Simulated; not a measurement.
# CH7BGeS: energies of removing a hydrogen

A script is to give energies of removing a hydrogen; the system is CH7BGeS. SMILES: CB[S][GeH3].

Program: an electronic-structure code, driven from Python. Level of theory: r2SCAN/6-31G*. These are calculated values, not measurements.

## (1) The structure

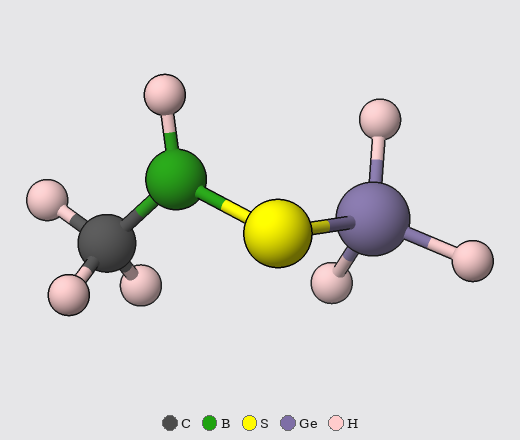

The structure that the script starts from, seen from a chosen angle (carbon dark grey, boron green, sulfur yellow, germanium purple, hydrogen pink).

The script holds or builds the structure itself.

## (2) Script

Input file ch7bges.py:

```python
"""X-H bond energies and deprotonation of CH7BGeS without relaxation."""

import dft as az
from ase import Atoms


def energy(molecule, charge=0, unpaired=0):
    calc = (
        molecule.calculation()
        .basis(gaussian="6-31G*")
        .functional("r2SCAN")
    )
    if charge:
        calc = calc.charge(charge)
    if unpaired:
        calc = calc.spin("collinear", total=unpaired)
    report = calc.run().report
    if report["published_state_doubts"]:
        print("  doubts:", report["published_state_doubts"])
    return report["free_energy_ev"]

def without(molecule, index):
    rest = az.Crystal.molecule()
    for i, site in enumerate(molecule.cartesian_sites):
        if i != index:
            rest = rest.atom(site.symbol, site.position_ang)
    return rest

atoms = Atoms(["C", "B", "S", "Ge", "H", "H", "H", "H", "H", "H", "H"], positions=[
    (-0.6658, 1.5547, -0.5569),
    (0.6542, 0.8022, -0.5174),
    (1.2752, 0.1494, 1.1095),
    (0.3722, -1.8, 0.8376),
    (-0.923, 1.9039, -1.6301),
    (-0.6462, 2.515, 0.0757),
    (-1.5085, 0.9492, -0.2033),
    (1.321, 0.6529, -1.5116),
    (0.8092, -2.4549, -0.4239),
    (-1.2325, -1.5961, 0.7758),
    (0.6096, -2.7334, 2.0651),
])
mol = az.Crystal.molecule_from_ase(atoms)

whole = energy(mol, 0)
hydrogen = energy(az.Crystal.molecule().atom("H", (0, 0, 0)), 0, 1)
print(f"E(molecule) = {whole:.5f} eV, E(H) = {hydrogen:.5f} eV")
for index in [6, 7, 10]:
    radical = energy(without(mol, index), 0, 1)
    print(f"H{index}: homolysis {(radical + hydrogen - whole):.3f} eV")
    anion = energy(without(mol, index), -1)
    print(f"H{index}: loss of a proton {(anion - whole):.3f} eV")
```

## (3) The input behind the calls

The engine receives this input (first run):

```yaml
crystal:
  periodic: [false, false, false]
  atoms:
    - { symbol: C, position_ang: [-0.6658, 1.5547, -0.5569] }
    - { symbol: B, position_ang: [0.6542, 0.8022, -0.5174] }
    - { symbol: S, position_ang: [1.2752, 0.1494, 1.1095] }
    - { symbol: Ge, position_ang: [0.3722, -1.8, 0.8376] }
    - { symbol: H, position_ang: [-0.923, 1.9039, -1.6301] }
    - { symbol: H, position_ang: [-0.6462, 2.515, 0.0757] }
    - { symbol: H, position_ang: [-1.5085, 0.9492, -0.2033] }
    - { symbol: H, position_ang: [1.321, 0.6529, -1.5116] }
    - { symbol: H, position_ang: [0.8092, -2.4549, -0.4239] }
    - { symbol: H, position_ang: [-1.2325, -1.5961, 0.7758] }
    - { symbol: H, position_ang: [0.6096, -2.7334, 2.0651] }
basis:
  gaussian:
    orbitals: "6-31G*"
hamiltonian:
  xc: r2scan
```

## (4) Running it

The run is started by

```console
$ python ch7bges.py
```

What it wrote:

```text
E(molecule) = -69170.79280 eV, E(H) = -13.55744 eV
H6: homolysis 4.688 eV
H6: loss of a proton 16.693 eV
H7: homolysis 4.455 eV
H7: loss of a proton 18.672 eV
H10: homolysis 3.584 eV
H10: loss of a proton 15.480 eV
```

Run time: 62 s. Hardware: 1 thread of Arm Neoverse V2, shared host; peak memory 0.29 GiB.

## (5) What changed from run to run

The engine's inputs for some of the other runs:

Run 3, against run 1:

```diff
@@ -10 +9,0 @@
-    - { symbol: H, position_ang: [-1.5085, 0.9492, -0.2033] }
@@ -19,0 +19,3 @@
+magnetization:
+  spin_polarized: true
+  initial_magnetization: 1.0
```

Run 5, against run 1:

```diff
@@ -11 +10,0 @@
-    - { symbol: H, position_ang: [1.321, 0.6529, -1.5116] }
@@ -19,0 +19,3 @@
+magnetization:
+  spin_polarized: true
+  initial_magnetization: 1.0
```

Run 8, against run 1:

```diff
@@ -14 +13,0 @@
-    - { symbol: H, position_ang: [0.6096, -2.7334, 2.0651] }
@@ -19,0 +19 @@
+total_charge: -1.0
```

## (6) What the script built

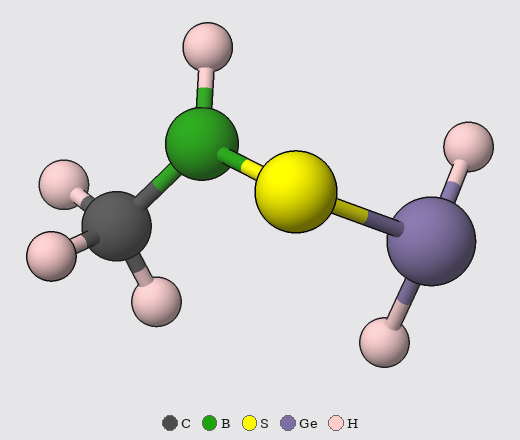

The system of run 8 as the script built it (10 atoms; carbon dark grey, boron green, sulfur yellow, germanium purple, hydrogen pink).

Lines on the test bed's own set-up are left out of the output.

## (7) What each run gave

One row for each of the 8 runs:

| run | system | unpaired or total moment | energy (eV) | <S²> | SCF cycles | CPU time (s) |
| --- | --- | --- | --- | --- | --- | --- |
| 1 | CH7BGeS | not set | -69170.7928 | 0.00 | 18 | 5.5 |
| 2 | H | 1 | -13.5574 | 0.75 | 7 | 0.23 |
| 3 | CH6BGeS | 1 | -69152.5472 | 0.76 | 25 | 12 |
| 4 | CH6BGeS, charge -1 | not set | -69154.0995 | 0.00 | 19 | 5.8 |
| 5 | CH6BGeS | 1 | -69152.7806 | 0.75 | 23 | 13 |
| 6 | CH6BGeS, charge -1 | not set | -69152.1203 | 0.00 | 29 | 7.5 |
| 7 | CH6BGeS | 1 | -69153.6518 | 0.75 | 25 | 12 |
| 8 | CH6BGeS, charge -1 | not set | -69155.3132 | 0.00 | 17 | 5.8 |

Totals carry meaning only in balanced differences at one level of theory.

## (8) Results

```
                                              quantity                           value
weakest bond to hydrogen among those tried (homolysis)  H10 (counted from 0), 3.584 eV
            easiest loss of a proton among those tried                  H10, 15.480 eV
                                         runs compared                               8
```

What this shows: Atoms are numbered as in the script, from 0. The fragments aren't relaxed and zero-point energy is left out, so these aren't bond dissociation enthalpies. Losing a bare proton in the gas phase costs far more than homolysis, as charges must be parted. All 8 runs converged, in 7 to 29 cycles. The geometry is a force-field or estimated start, not a minimum of this method, and the basis set is short of its limit. All parts are taken at fixed geometry, without zero-point energy. Anions want diffuse functions, which this basis lacks.
